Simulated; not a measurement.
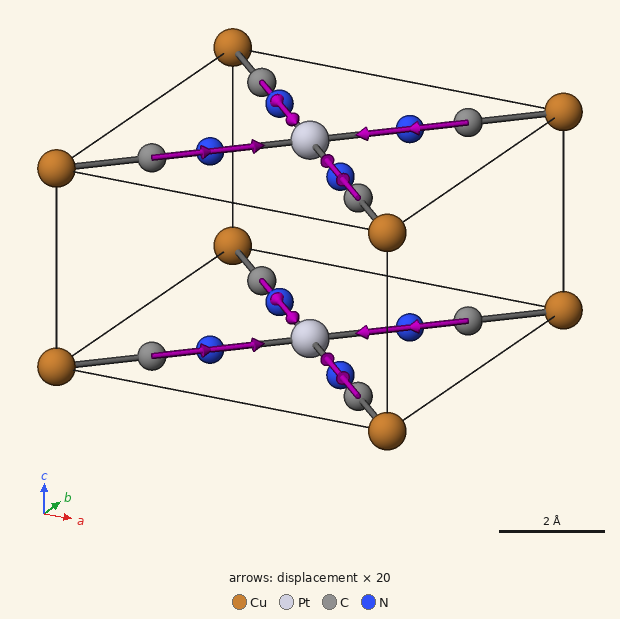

A relaxation of solid CuPtC₄N₄ (a generated structure, set up in P4/mmm) (coarse preliminary run). The starting structure is drawn; purple arrows show the displacements (the part carried along by the change of the cell is left out), 20 times their true length.

Style: ball-and-stick. Shown: the cell of the calculation, from a free direction.

All numbers below come from DFT PBE, scalar-relativistic, plane waves, PAW. Set-up: plane-wave cutoff 420 eV; k-point mesh 4 × 4 × 4; occupations gaussian; smearing width 0.1 eV; collinear spin; cell and atoms relaxed; force threshold 0.04 eV/Å; at most 70 steps.

### Describe the change and its energy.

The largest moves relative to the cell, 0.063 Å, are those of C atoms. Largest moves by element: C 0.063 Å, N 0.056 Å. Pt and Cu stay in place. The volume changes by +1.2 %, with a = b 7.205 → 7.217 Å (+0.2 %), c 4.097 → 4.130 Å (+0.8 %). Some distances before and after: C–Cu 1.917 → 1.983 Å, N–Pt 2.007 → 1.955 Å, C–N 1.170 → 1.165 Å. The space group stays P4/mmm (No. 123). Over 3 accepted moves (4 points after the start) the energy falls by 21.6 meV per atom. The largest force component goes from 0.96 to 0.0039 eV/Å. Pressure: −0.86 GPa at the start and 0.02 GPa at the end. The SCF was repeated once at an unchanged geometry on a basis and grid sized afresh for the cell, which shifted the energy by 0.5 meV per atom at most. The run took 4.6 min on 1 thread of Arm Neoverse N1, with other jobs on the host, peak memory 0.66 GiB.

Limits of the set-up: layers or molecules are held without a dispersion correction, so their spacing is unreliable.
